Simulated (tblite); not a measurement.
# Geometry relaxation of C$_{4}$H$_{10}$Al$_{2}$N$_{2}$ (part 1 of 2)

The run: geometry relaxation of C$_{4}$H$_{10}$Al$_{2}$N$_{2}$. Method and program: GFN2-xTB geometry optimisation, gas phase (tblite 0.8.0).

It belongs to a series of runs on one base structure; here: H on C replaced by CH3.

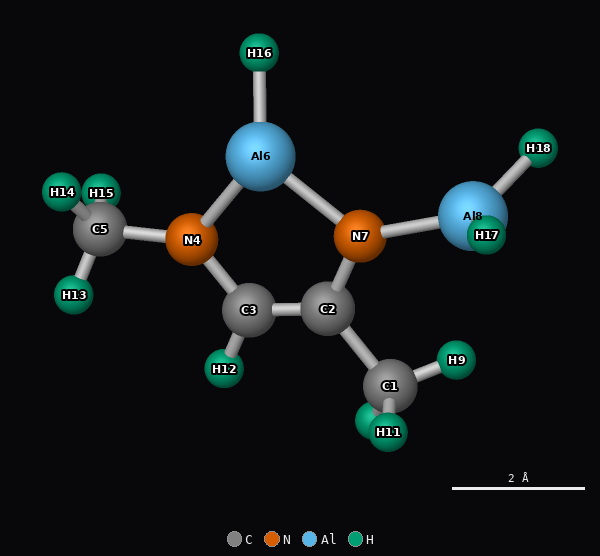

Figure 1. The input geometry (ball-and-stick view, seen at a tilt; atoms are numbered from 1 in the order of the input). Sticks mark near contacts. Bond lengths as drawn: Al–H 1.58 to 1.60 Å, Al–N 1.91 to 1.95 Å, C–C 1.28 to 1.54 Å, C–H 1.09 to 1.13 Å and C–N 1.41 to 1.48 Å.

### Results in brief

| quantity | value |
| --- | --- |
| outcome | converged |
| total energy | −590.4420 eV |
| hardware | 1 CPU thread, shared host |
| wall time | 1.5 s |
| peak memory | 0.18 GiB |

### The input
```
{"job": {"kind": "relax", "xc": "GFN2-xTB", "basis": "xTB"}, "charge": 0, "multiplicity": 1}
C     -1.568100    -1.758300    -0.234600
C     -0.544200    -0.612000    -0.119000
C      0.707100    -0.869400    -0.009200
N      1.648200     0.177300     0.093000
C      3.115400     0.082400     0.230800
Al     0.584200     1.784100     0.060900
N     -1.032900     0.710700    -0.111900
Al    -2.819400     1.365900    -0.228200
H     -2.481300    -1.440500     0.264000
H     -1.218800    -2.667500     0.265600
H     -1.784200    -1.968800    -1.296500
H      1.086600    -1.931800    -0.012600
H      3.417700    -0.878700    -0.190500
H      3.612400     0.925900    -0.269600
H      3.350600     0.115500     1.299600
H      0.804700     3.146000     0.831000
H     -3.356200     1.862600    -1.650200
H     -3.530700     1.963000     1.065800
```

The first line tells a small driver script what to run in tblite; the rest is the geometry in Å.

Command:
```bash
OMP_NUM_THREADS=1 python <driver script> task.json out
```

### The program's output
```
step      E/eV     max force
  0    -589.41380    5.096
  1    -589.71273    3.334
  2    -589.91699    1.363
  3    -590.05611    1.215
  4    -590.12662    1.071
  5    -590.20971    0.436
  6    -590.22201    0.258
  7    -590.23258    0.283
  8    -590.23983    0.279
  9    -590.24658    0.202
 10    -590.25225    0.214
 11    -590.25906    0.317
 12    -590.26600    0.366
 13    -590.27255    0.273
 14    -590.27765    0.165
 15    -590.28194    0.157
 16    -590.28693    0.261
 17    -590.29274    0.274
 18    -590.29751    0.175
 19    -590.30056    0.114
 20    -590.30274    0.126
 21    -590.30548    0.142
 22    -590.30992    0.167
 23    -590.31565    0.203
 24    -590.32053    0.154
 25    -590.32376    0.140
 26    -590.32683    0.155
 27    -590.32998    0.135
 28    -590.33297    0.148
 29    -590.33575    0.151
 30    -590.33862    0.162
 31    -590.34232    0.175
 32    -590.34745    0.187
 33    -590.35340    0.192
 34    -590.35870    0.154
 35    -590.36314    0.196
 36    -590.36757    0.204
 37    -590.37257    0.187
 38    -590.37824    0.200
 39    -590.38351    0.222
 40    -590.38894    0.180
 41    -590.39391    0.153
 42    -590.39949    0.146
 43    -590.40213    0.134
 44    -590.40640    0.133
 45    -590.40895    0.120
 46    -590.41174    0.124
 47    -590.41430    0.138
 48    -590.41690    0.147
 49    -590.41940    0.100
 50    -590.42150    0.087
 51    -590.42284    0.085
 52    -590.42425    0.086
 53    -590.42571    0.071
 54    -590.42706    0.073
 55    -590.42814    0.068
 56    -590.42902    0.063
 57    -590.42990    0.061
 58    -590.43078    0.060
 59    -590.43157    0.066
 60    -590.43227    0.067
 61    -590.43299    0.073
 62    -590.43374    0.056
 63    -590.43447    0.066
 64    -590.43511    0.065
 65    -590.43578    0.066
 66    -590.43649    0.053
 67    -590.43713    0.060
 68    -590.43763    0.045
 69    -590.43801    0.045
 70    -590.43830    0.034
 71    -590.43852    0.032
 72    -590.43868    0.024
 73    -590.43881    0.029
 74    -590.43897    0.032
 75    -590.43916    0.036
 76    -590.43936    0.038
 77    -590.43956    0.034
 78    -590.43977    0.033
 79    -590.44001    0.038
 80    -590.44027    0.050
 81    -590.44050    0.040
 82    -590.44069    0.037
 83    -590.44089    0.037
 84    -590.44111    0.043
 85    -590.44131    0.046
 86    -590.44143    0.026
 87    -590.44148    0.016
 88    -590.44151    0.016
 89    -590.44155    0.018
 90    -590.44161    0.018
 91    -590.44166    0.018
 92    -590.44171    0.018
 93    -590.44176    0.017
 94    -590.44181    0.016
 95    -590.44185    0.018
 96    -590.44189    0.016
 97    -590.44192    0.012
 98    -590.44195    0.013
 99    -590.44197    0.012
100    -590.44199    0.010
```

### Trajectory as extended XYZ (Å, eV, eV/Å), 27 of the 101 frames kept, from step=0 to step=100
```
18
Properties=species:S:1:pos:R:3:forces:R:3 step=0 energy=-589.41380
C    -1.5681   -1.7583   -0.2346    0.5070   0.6180  -0.2270
C    -0.5442   -0.6120   -0.1190   -3.9210  -0.4900  -0.1840
C     0.7071   -0.8694   -0.0092    4.7940  -1.6860   0.3750
N     1.6482    0.1773    0.0930   -0.5090   2.4570  -0.2170
C     3.1154    0.0824    0.2308   -1.1830  -0.6580   0.0700
Al    0.5842    1.7841    0.0609   -0.5240  -2.3290   0.5810
N    -1.0329    0.7107   -0.1119   -0.6020   1.7230  -0.0940
Al   -2.8194    1.3659   -0.2282    1.4670   0.1640  -0.0190
H    -2.4813   -1.4405    0.2640   -0.3120   0.1290   0.0010
H    -1.2188   -2.6675    0.2656    0.0650   0.2530  -0.2470
H    -1.7842   -1.9688   -1.2965    0.0400   0.0490   0.4410
H     1.0866   -1.9318   -0.0126   -0.2370   1.1820  -0.0130
H     3.4177   -0.8787   -0.1905    0.3500   0.1080  -0.0130
H     3.6124    0.9259   -0.2696   -0.2470  -0.3450   0.0820
H     3.3506    0.1155    1.2996    0.2580  -0.0830  -0.0840
H     0.8047    3.1460    0.8310   -0.0530  -0.3970  -0.5340
H    -3.3562    1.8626   -1.6502    0.0320  -0.3230   0.4500
H    -3.5307    1.9630    1.0658    0.0760  -0.3710  -0.3660
18
Properties=species:S:1:pos:R:3:forces:R:3 step=4 energy=-590.12662
C    -1.5682   -1.7315   -0.2329    0.1150   0.1840   0.0540
C    -0.5541   -0.6203   -0.1072   -1.0330   0.2780  -0.0590
C     0.7508   -0.8497   -0.0029    0.7480  -0.1950   0.0820
N     1.6344    0.2633    0.0756    0.0720  -0.4090  -0.1070
C     3.0619    0.0719    0.2348    0.2040  -0.1120   0.0330
Al    0.5306    1.6730    0.1212   -0.2420   0.5200   0.5670
N    -1.0426    0.7582   -0.1193    0.1230  -0.4450  -0.0610
Al   -2.7372    1.3984   -0.2299    0.0230   0.3240  -0.0120
H    -2.5006   -1.4347    0.2576   -0.0510   0.1010  -0.0320
H    -1.2120   -2.6441    0.2462    0.0580   0.0960  -0.0220
H    -1.7858   -1.9659   -1.2780   -0.0070   0.1350   0.0190
H     1.1089   -1.8862   -0.0118    0.2070   0.6020   0.0430
H     3.4263   -0.8707   -0.1925   -0.2390   0.0640  -0.0110
H     3.5901    0.8902   -0.2585   -0.0230   0.0130  -0.0520
H     3.3614    0.1034    1.2896   -0.0810  -0.1280   0.0120
H     0.7956    3.0906    0.7752   -0.1460  -0.5520  -0.4650
H    -3.3491    1.8324   -1.6118    0.1160  -0.2130   0.1950
H    -3.5191    1.9279    1.0329    0.1530  -0.2620  -0.1850
18
Properties=species:S:1:pos:R:3:forces:R:3 step=8 energy=-590.23983
C    -1.5733   -1.7167   -0.2288   -0.0370  -0.0140  -0.0060
C    -0.5694   -0.6163   -0.1040    0.1330   0.0270  -0.0060
C     0.7513   -0.8351    0.0016    0.0010   0.0930   0.0070
N     1.6339    0.2696    0.0670    0.0760   0.0400   0.0710
C     3.0641    0.0659    0.2360   -0.1020   0.0190  -0.0370
Al    0.5025    1.6593    0.1967   -0.0920  -0.1990   0.0070
N    -1.0482    0.7437   -0.1273    0.0710   0.0640   0.0380
Al   -2.7091    1.4371   -0.2321    0.0150  -0.0920  -0.0170
H    -2.5106   -1.4192    0.2522   -0.0020   0.0400   0.0120
H    -1.2020   -2.6243    0.2421   -0.0210  -0.0110   0.0250
H    -1.7883   -1.9426   -1.2744   -0.0310   0.0730  -0.0510
H     1.1572   -1.8326   -0.0052    0.1310  -0.0810   0.0310
H     3.3989   -0.8775   -0.2017   -0.1010  -0.0130  -0.0370
H     3.5871    0.8866   -0.2631    0.0130  -0.0800   0.0580
H     3.3531    0.0803    1.2945   -0.0280  -0.0800  -0.0680
H     0.7764    3.0422    0.7115   -0.0340   0.2760  -0.0250
H    -3.3337    1.7993   -1.5888    0.0100  -0.0240  -0.1240
H    -3.4988    1.8869    1.0118   -0.0040  -0.0380   0.1230
18
Properties=species:S:1:pos:R:3:forces:R:3 step=12 energy=-590.26600
C    -1.5768   -1.7103   -0.2312    0.0800   0.0850  -0.0050
C    -0.5578   -0.6187   -0.1069   -0.0240  -0.0210   0.0340
C     0.7637   -0.8308    0.0061    0.0500  -0.0500   0.0100
N     1.6365    0.2807    0.0835   -0.1280   0.0790   0.0040
C     3.0578    0.0591    0.2300    0.0000  -0.0710   0.0440
Al    0.4900    1.6504    0.2392    0.0540   0.3610   0.0280
N    -1.0444    0.7419   -0.1215    0.0200  -0.0640   0.0210
Al   -2.7093    1.4264   -0.2371   -0.0180  -0.0850   0.0090
H    -2.5105   -1.3990    0.2538    0.0700   0.0120  -0.0070
H    -1.2074   -2.6179    0.2462   -0.0980   0.0080  -0.1140
H    -1.7972   -1.9088   -1.2841   -0.0020  -0.0360   0.0820
H     1.2090   -1.8187    0.0073   -0.1150   0.0540   0.0020
H     3.3541   -0.8903   -0.2211    0.0180   0.0070  -0.0680
H     3.5978    0.8746   -0.2557    0.0160  -0.0710   0.0210
H     3.3425    0.0447    1.2863    0.1070  -0.0650   0.0260
H     0.7519    3.0891    0.6720   -0.0830  -0.0600  -0.0760
H    -3.3211    1.7776   -1.6158    0.0270  -0.0310   0.0380
H    -3.4876    1.8565    1.0375    0.0270  -0.0500  -0.0490
18
Properties=species:S:1:pos:R:3:forces:R:3 step=15 energy=-590.28194
C    -1.5709   -1.6966   -0.2333   -0.0560  -0.0530  -0.0020
C    -0.5458   -0.6188   -0.1032   -0.0540   0.0430   0.0240
C     0.7748   -0.8256    0.0108   -0.1210   0.0920   0.0340
N     1.6280    0.2987    0.0976    0.0740   0.0040   0.0570
C     3.0477    0.0475    0.2312    0.0620   0.0180   0.0200
Al    0.4829    1.6796    0.2632    0.0460  -0.1020  -0.1100
N    -1.0334    0.7381   -0.1124   -0.0110   0.0830   0.0290
Al   -2.7086    1.4024   -0.2392    0.0260  -0.0510   0.0170
H    -2.5012   -1.3834    0.2550    0.0230   0.0680   0.0270
H    -1.2250   -2.6157    0.2329    0.0080  -0.0590  -0.0410
H    -1.8038   -1.8928   -1.2816    0.0160   0.0000  -0.0280
H     1.2258   -1.8087    0.0157   -0.0820   0.0320  -0.0080
H     3.3272   -0.8951   -0.2428   -0.0260  -0.0240  -0.0480
H     3.6058    0.8525   -0.2448    0.0340   0.0570  -0.0350
H     3.3512    0.0110    1.2808    0.0480  -0.0870   0.0730
H     0.7251    3.1230    0.6391   -0.0450   0.0970  -0.0080
H    -3.3100    1.7597   -1.6294    0.0320  -0.0540   0.1250
H    -3.4782    1.8304    1.0490    0.0260  -0.0650  -0.1240
18
Properties=species:S:1:pos:R:3:forces:R:3 step=19 energy=-590.30056
C    -1.5727   -1.6878   -0.2362    0.0030   0.0520  -0.0040
C    -0.5474   -0.6076   -0.0933    0.0340   0.0290  -0.0010
C     0.7711   -0.8041    0.0263    0.0630  -0.0140   0.0470
N     1.6341    0.3164    0.1281    0.0410  -0.0380   0.0540
C     3.0532    0.0345    0.2373    0.0170  -0.0130  -0.0240
Al    0.4904    1.7031    0.2633    0.0560  -0.0130  -0.0650
N    -1.0233    0.7498   -0.0948    0.0250   0.0200   0.0150
Al   -2.7037    1.3645   -0.2381   -0.0040   0.0460   0.0010
H    -2.4887   -1.3520    0.2633   -0.0660  -0.0370   0.0040
H    -1.2434   -2.6255    0.2076    0.0410   0.0570   0.0260
H    -1.8088   -1.8738   -1.2859   -0.0160   0.0740  -0.0310
H     1.2190   -1.7871    0.0232   -0.0270  -0.0210   0.0050
H     3.2923   -0.9011   -0.2762    0.0200   0.0290   0.0200
H     3.6215    0.8377   -0.2358   -0.0010   0.0030   0.0760
H     3.3734   -0.0477    1.2843   -0.0010  -0.0330  -0.0960
H     0.6813    3.1763    0.5973   -0.0370  -0.0650  -0.0380
H    -3.2917    1.7256   -1.6165   -0.0470  -0.0440  -0.0330
H    -3.4655    1.7851    1.0345   -0.1000  -0.0320   0.0450
18
Properties=species:S:1:pos:R:3:forces:R:3 step=23 energy=-590.31565
C    -1.5752   -1.6608   -0.2400    0.0190   0.0450   0.0090
C    -0.5383   -0.5878   -0.0826   -0.0680  -0.0090   0.0570
C     0.7787   -0.7903    0.0564   -0.1270  -0.0800  -0.0380
N     1.6515    0.3214    0.1733   -0.1000   0.0140  -0.0800
C     3.0642    0.0185    0.2349    0.0110  -0.0340   0.0560
Al    0.5159    1.7145    0.2408   -0.0200   0.0910   0.0130
N    -1.0071    0.7705   -0.0750   -0.0360   0.0160  -0.0390
Al   -2.7001    1.3491   -0.2341   -0.0390   0.0030   0.0470
H    -2.4969   -1.3379    0.2690    0.1030  -0.0250  -0.0570
H    -1.2438   -2.6064    0.1929   -0.0070   0.1150  -0.0610
H    -1.8178   -1.8238   -1.2967    0.0360   0.0640   0.1140
H     1.2101   -1.7785    0.0338    0.0480  -0.0580   0.0400
H     3.2709   -0.9031   -0.3072    0.1040  -0.0450  -0.1400
H     3.6395    0.8317   -0.2031    0.0400   0.0420  -0.0340
H     3.3965   -0.1163    1.2645    0.0890  -0.0350   0.1790
H     0.6296    3.2005    0.5428    0.0470  -0.0470  -0.0340
H    -3.2938    1.6759   -1.6186   -0.0380  -0.0270  -0.0320
H    -3.4927    1.7290    1.0372   -0.0620  -0.0310  -0.0030
18
Properties=species:S:1:pos:R:3:forces:R:3 step=27 energy=-590.32998
C    -1.5744   -1.6279   -0.2402   -0.0120  -0.0120   0.0170
C    -0.5415   -0.5648   -0.0612    0.0330   0.0310   0.0050
C     0.7715   -0.7885    0.0772    0.0800   0.0470  -0.0120
N     1.6596    0.3178    0.1964    0.0740  -0.0420  -0.0500
C     3.0774   -0.0018    0.2424   -0.0100  -0.0080  -0.0190
Al    0.5356    1.7270    0.2177   -0.0040  -0.0740   0.0360
N    -1.0000    0.7957   -0.0657   -0.0240   0.0120  -0.0210
Al   -2.7066    1.3386   -0.2237   -0.0690  -0.0470  -0.0320
H    -2.4953   -1.3281    0.2692   -0.0700   0.0720   0.0750
H    -1.2388   -2.5744    0.1711    0.0390  -0.0890   0.0030
H    -1.8184   -1.7672   -1.2939    0.0170   0.0290  -0.0840
H     1.2026   -1.7798    0.0520   -0.0470   0.0270   0.0500
H     3.2768   -0.8992   -0.3531    0.0460   0.0860   0.0250
H     3.6556    0.8277   -0.1733   -0.0470  -0.0570   0.0620
H     3.4287   -0.1813    1.2676   -0.0740  -0.0140  -0.0730
H     0.5984    3.2131    0.4900    0.1130   0.0730  -0.0120
H    -3.3053    1.6254   -1.6210   -0.0050  -0.0190   0.0280
H    -3.5345    1.6740    1.0370   -0.0380  -0.0150   0.0020
18
Properties=species:S:1:pos:R:3:forces:R:3 step=31 energy=-590.34232
C    -1.5764   -1.6024   -0.2360    0.0110   0.0020  -0.0130
C    -0.5397   -0.5426   -0.0414   -0.0260  -0.0380  -0.0530
C     0.7733   -0.7794    0.0890   -0.0750   0.0030   0.0280
N     1.6760    0.3119    0.1965   -0.0700   0.0990  -0.0030
C     3.0868   -0.0219    0.2456    0.0110   0.0480  -0.0550
Al    0.5502    1.7286    0.2113    0.0170   0.1050   0.0280
N    -1.0019    0.8199   -0.0656    0.0370  -0.0260   0.0220
Al   -2.7311    1.3123   -0.2189    0.0510  -0.0770   0.0360
H    -2.5002   -1.3042    0.2839    0.0950  -0.0470  -0.0310
H    -1.2292   -2.5616    0.1481   -0.0880   0.0530  -0.0350
H    -1.8119   -1.7080   -1.3009   -0.0230   0.0110   0.0950
H     1.1861   -1.7782    0.0844   -0.0230   0.0120   0.0230
H     3.3010   -0.8806   -0.3933   -0.0140  -0.0860  -0.0030
H     3.6627    0.8184   -0.1334    0.0930   0.1410   0.0300
H     3.4362   -0.2423    1.2609   -0.0930  -0.0470  -0.0040
H     0.6128    3.2362    0.4408    0.1330  -0.1110  -0.0220
H    -3.3202    1.5775   -1.6195   -0.0320  -0.0120  -0.0120
H    -3.5833    1.6226    1.0369   -0.0050  -0.0280  -0.0310
18
Properties=species:S:1:pos:R:3:forces:R:3 step=35 energy=-590.36314
C    -1.5768   -1.5587   -0.2322    0.0180   0.0370  -0.0220
C    -0.5364   -0.5110   -0.0245    0.0160   0.0620   0.0460
C     0.7716   -0.7532    0.1174    0.0250  -0.0340   0.0040
N     1.6913    0.3291    0.1919    0.0020  -0.0790  -0.0210
C     3.0985   -0.0383    0.2328   -0.0370   0.0380   0.0560
Al    0.5709    1.7504    0.2222   -0.0070  -0.0750  -0.1300
N    -0.9932    0.8525   -0.0574   -0.0040   0.0750   0.0460
Al   -2.7554    1.2412   -0.2074    0.0240   0.0300  -0.0200
H    -2.4897   -1.2689    0.3079   -0.0050  -0.0510   0.0010
H    -1.2406   -2.5376    0.1007   -0.0330   0.0030   0.0290
H    -1.8142   -1.6075   -1.2967   -0.1340  -0.0430  -0.0390
H     1.1568   -1.7605    0.1494    0.0930  -0.0270  -0.0190
H     3.3251   -0.8610   -0.4565   -0.1290   0.1430  -0.0390
H     3.6962    0.8294   -0.0489    0.0140  -0.0420   0.0310
H     3.4070   -0.3611    1.2339   -0.0330   0.0290   0.0350
H     0.6863    3.2525    0.3448    0.1140   0.0550   0.0480
H    -3.3486    1.4882   -1.6147    0.0110  -0.0550   0.0210
H    -3.6576    1.5209    1.0256    0.0630  -0.0650  -0.0280
18
Properties=species:S:1:pos:R:3:forces:R:3 step=38 energy=-590.37824
C    -1.5739   -1.5378   -0.2354   -0.1260  -0.0400   0.0190
C    -0.5352   -0.4923   -0.0142    0.0070  -0.0980  -0.0100
C     0.7700   -0.7516    0.1281    0.0800   0.0320  -0.0430
N     1.6918    0.3278    0.1796    0.0200   0.0740   0.0530
C     3.0978   -0.0322    0.2341   -0.0320  -0.0610   0.0390
Al    0.5829    1.7564    0.1976    0.0960   0.1050  -0.0700
N    -0.9900    0.8766   -0.0462    0.0140  -0.0830  -0.0030
Al   -2.7618    1.2099   -0.2042   -0.0290   0.0750  -0.0780
H    -2.4802   -1.2696    0.3181   -0.1600   0.0750   0.0940
H    -1.2563   -2.5261    0.0847    0.1100  -0.0170   0.0050
H    -1.8406   -1.5784   -1.2940   -0.0290   0.0120  -0.0590
H     1.1532   -1.7618    0.1741    0.0260   0.0490  -0.0500
H     3.3193   -0.8278   -0.4866   -0.0100   0.0920  -0.0260
H     3.7160    0.8383   -0.0045   -0.1330  -0.0960   0.0620
H     3.3771   -0.3992    1.2294    0.0190   0.0420  -0.0080
H     0.7646    3.2571    0.3240    0.0670  -0.0260   0.0250
H    -3.3642    1.4455   -1.6096    0.0320  -0.0700   0.0050
H    -3.6795    1.4716    1.0134    0.0450  -0.0660   0.0430
18
Properties=species:S:1:pos:R:3:forces:R:3 step=42 energy=-590.39949
C    -1.5945   -1.4937   -0.2330    0.0280   0.0140   0.0450
C    -0.5308   -0.4704    0.0048   -0.0520   0.0530  -0.0360
C     0.7759   -0.7266    0.1489   -0.1040  -0.0220  -0.0470
N     1.7010    0.3499    0.1984   -0.0680  -0.0900   0.0920
C     3.0934   -0.0504    0.2412   -0.0380   0.0370   0.0000
Al    0.6140    1.7897    0.1663   -0.0570  -0.0490  -0.0420
N    -0.9732    0.9064   -0.0249   -0.0090   0.0480  -0.0570
Al   -2.7646    1.1596   -0.2058    0.0550  -0.0380   0.0380
H    -2.4920   -1.2354    0.3517    0.0370  -0.0060  -0.0010
H    -1.2628   -2.4932    0.0415   -0.0160   0.0130  -0.0130
H    -1.8815   -1.4887   -1.2927    0.0060   0.0150   0.1050
H     1.1618   -1.7345    0.2144    0.0110   0.0260  -0.0820
H     3.2989   -0.7669   -0.5607    0.0740  -0.0090   0.0480
H     3.7300    0.8207    0.0958   -0.0150   0.0480   0.0140
H     3.3496   -0.5064    1.2047   -0.0010  -0.0370  -0.0420
H     0.8586    3.2793    0.2407    0.0380   0.0450   0.0210
H    -3.3779    1.3290   -1.6086    0.0270  -0.0240  -0.0700
H    -3.7143    1.3379    1.0056    0.0840  -0.0240   0.0270
18
Properties=species:S:1:pos:R:3:forces:R:3 step=46 energy=-590.41174
C    -1.6068   -1.4730   -0.2206   -0.0020   0.0180  -0.0220
C    -0.5413   -0.4532    0.0045    0.0310   0.0260   0.0160
C     0.7613   -0.7218    0.1440    0.0630   0.0140   0.0300
N     1.6872    0.3468    0.2176    0.0600   0.0330  -0.0610
C     3.0809   -0.0477    0.2475    0.0480  -0.0130   0.0310
Al    0.6278    1.8047    0.1226    0.0260   0.0140   0.0760
N    -0.9664    0.9306   -0.0306   -0.0210   0.0320  -0.0690
Al   -2.7613    1.1275   -0.2070   -0.0680  -0.0120  -0.0740
H    -2.4961   -1.2258    0.3783    0.0180  -0.0200   0.0620
H    -1.2664   -2.4776    0.0208   -0.0200   0.0190   0.0490
H    -1.9115   -1.4500   -1.2716   -0.0540   0.0120  -0.0390
H     1.1589   -1.7233    0.2087   -0.0680  -0.0680  -0.0790
H     3.3133   -0.7236   -0.5840   -0.0060   0.0210   0.0430
H     3.7219    0.8302    0.1582   -0.0960   0.0250   0.0240
H     3.3255   -0.5551    1.1880    0.0080  -0.0190  -0.0170
H     0.9548    3.2849    0.2237   -0.0390  -0.0520  -0.0230
H    -3.3810    1.2650   -1.6195    0.0530  -0.0240   0.0170
H    -3.7095    1.2678    1.0078    0.0650  -0.0080   0.0370
```

Hardware used: one thread of Arm Neoverse N1. The machine was shared with other jobs.
